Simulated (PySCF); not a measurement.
**Run report: CH4O4S, calculation**

System: CH4O4S.
Method: PBE0-D3(BJ)/def2-SVP geometry optimisation, gas phase (PySCF 2.14.0).

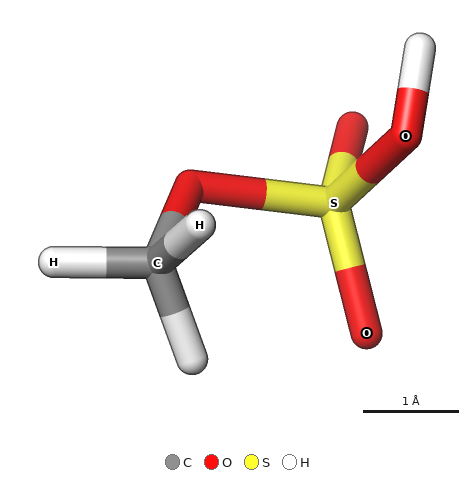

Figure 1. The structure (stick view, seen at a tilt). Bond lengths as drawn: C–H 1.09 Å, C–O 1.41 Å, H–O 0.96 Å and O–S 1.42 to 1.60 Å.

Input file
```
{"job": {"xc": "PBE0", "basis": "def2-SVP", "d3": "d3bj", "grid": 1, "kind": "geom"}, "charge": 0, "multiplicity": 1}
C     -1.911040     0.269500     0.841280
O     -0.841780     0.922950     0.186600
S      0.308930    -0.071160    -0.248910
O     -0.250790    -1.252730    -0.791350
O      1.269200     0.682590    -0.968130
O      0.945250    -0.443400     1.166260
H     -1.605440    -0.021400     1.848250
H     -2.185780    -0.621660     0.276260
H     -2.740240     0.973370     0.882600
H      1.667930     0.160090     1.341020
```

The first line tells a small driver script what to run in PySCF; the rest is the geometry in Å.

Output
```
step   0  E = -738.63702831  max force = 0.029684
step   1  E = -738.64091792  max force = 0.007639
step   2  E = -738.64137098  max force = 0.001952
step   3  E = -738.64147731  max force = 0.001503
step   4  E = -738.64154957  max force = 0.002416
step   5  E = -738.64157767  max force = 0.002764
step   6  E = -738.64162047  max force = 0.000768
step   7  E = -738.64163185  max force = 0.000668
step   8  E = -738.64163204  max force = 0.001070
step   9  E = -738.64163376  max force = 0.000536
step  10  E = -738.64163143  max force = 0.000221
step  11  E = -738.64162857  max force = 0.000377
optimisation converged
```

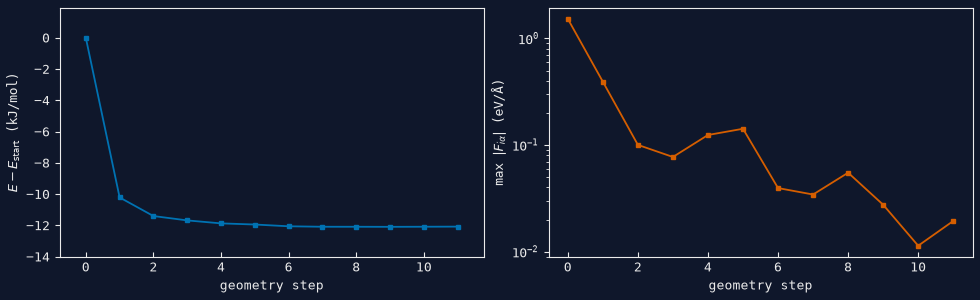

Figure 2. Progress of the relaxation, step by step (steps are counted from 0).

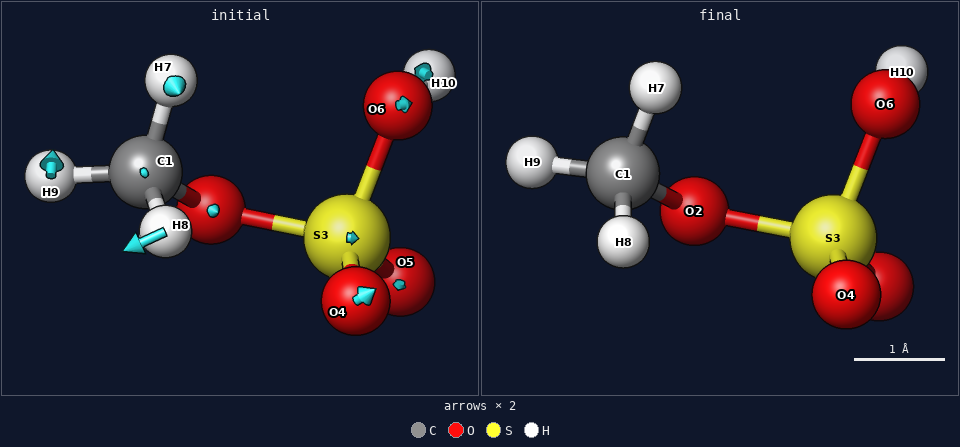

Figure 3. Before (left) and after (right) the relaxation, at one scale (ball-and-stick view, seen at a tilt). The teal arrows give the displacements, magnified 2 times. The atom that moves furthest after the best rigid fit is H8 (0.27 Å). By element the largest moves are H 0.27 Å, O 0.16 Å, S 0.07 Å, C 0.04 Å. Among the contacts that change: S3–O4 1.415 → 1.437 Å, O2–S3 1.582 → 1.603 Å, S3–O6 1.596 → 1.613 Å, O6–H10 0.958 → 0.970 Å. Among the angles that change: C1–O2–S3 112.8° → 117.3°, O4–S3–O5 121.2° → 124.2°, O2–S3–O5 107.4° → 105.2°. Over 11 geometry steps the energy falls by 12.1 kJ/mol. The largest force component goes from 1.5 to 0.019 eV/Å. (Atoms are counted from 1 in the order of the input.)

Summary

```tsv
quantity	value
outcome	converged
total energy	−738.641629 hartree
dipole moment	3.63 D
point group	C1
hardware	4 threads of Arm Neoverse V2, 24 GiB of memory available, shared host
wall time	25 s (CPU time 41 s)
peak memory	0.43 GiB
```
